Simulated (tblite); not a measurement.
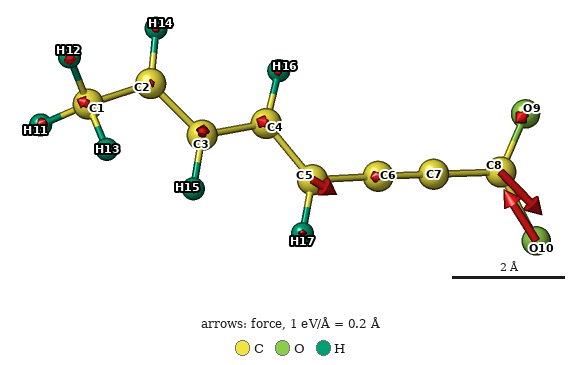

Starting geometry of C₈H₇O₂ (charge −1) with the computed forces as red arrows. The picture is a ball-and-stick view, seen at a tilt.

Theory: GFN2-xTB geometry optimisation, gas phase in tblite 0.8.0. 

Question: What follows when this structure is relaxed?

Answer: It isn't relaxed: the largest force vector, on C atoms, is 5.66 eV/Å. The final displacements follow the starting forces only in part (cosine between the two patterns 0.32). The atom that moves furthest after the best rigid fit is O10 (1.55 Å). Largest moves by element: O 1.55 Å, H 0.51 Å, C 0.26 Å. Some distances before and after: C8–O10 1.402 → 1.241 Å, C7–C8 1.451 → 1.515 Å, C5–C6 1.434 → 1.397 Å, C4–C5 1.319 → 1.350 Å. Bond angles that change, for instance: C6–C7–C8 178.9° → 165.0°, O9–C8–O10 122.5° → 131.9°, C1–C2–C3 117.4° → 124.5°. Among other motions, groups turn about C1–C2 by about 25°. Over 153 geometry steps the energy falls by 88.3 kJ/mol.

The GFN2-xTB geometry optimisation behind this (17 atoms in its input) took 1.1 s on one thread of Arm Neoverse V1, with a peak memory of 0.18 GiB. The host was shared, so the time is rough.
